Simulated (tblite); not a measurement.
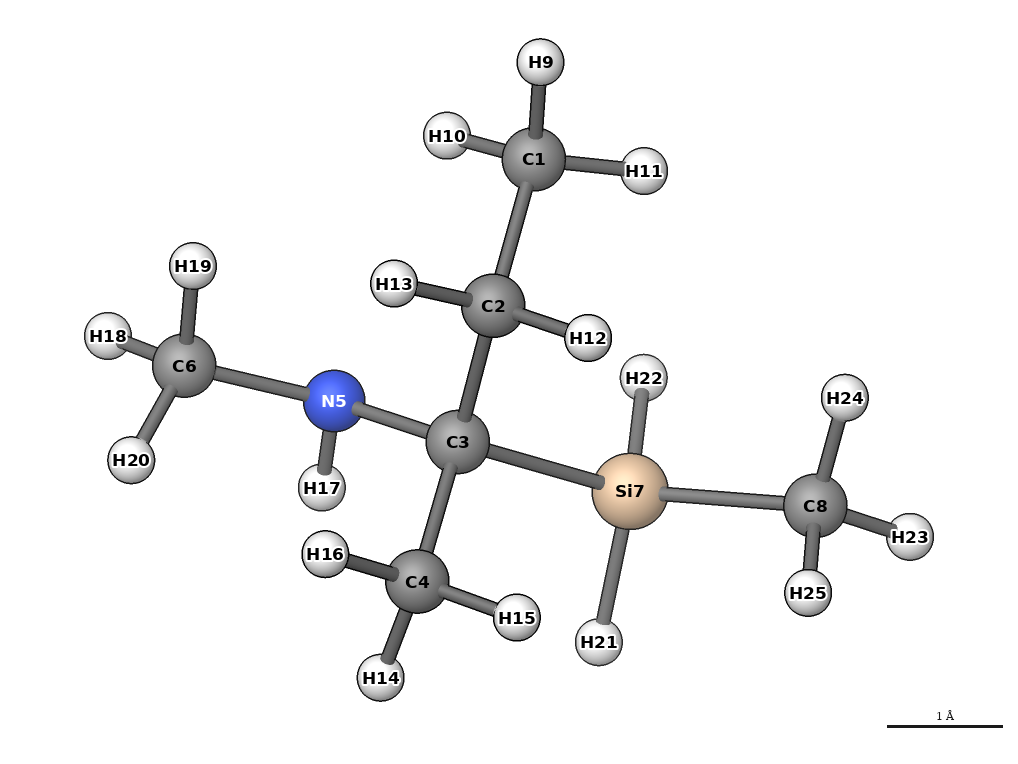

Computed geometry: GFN2-xTB optimisation. A GFN2-xTB frequency run at this geometry shows a minimum.

What are the angles C1–C2–C3, C2–C1–H10, C2–C3–N5, C3–C2–H12, C3–C2–H13, C3–C4–H16, C3–N5–C6, C3–Si7–C8, C3–Si7–H21, C4–C3–Si7, N5–C6–H18, N5–C6–H20?

```tsv
angle	degrees
C1–C2–C3	113.3
C2–C1–H10	109.9
C2–C3–N5	109.9
C3–C2–H12	108.4
C3–C2–H13	109.4
C3–C4–H16	111.2
C3–N5–C6	118.0
C3–Si7–C8	111.6
C3–Si7–H21	107.4
C4–C3–Si7	109.7
N5–C6–H18	108.0
N5–C6–H20	114.5
```

Run time: the GFN2-xTB harmonic vibrations run behind this (25 atoms in its input) took 1.2 s (wall time) on one thread of Arm Neoverse V1, with a peak memory of 0.18 GiB. The host was shared, so the time is rough.
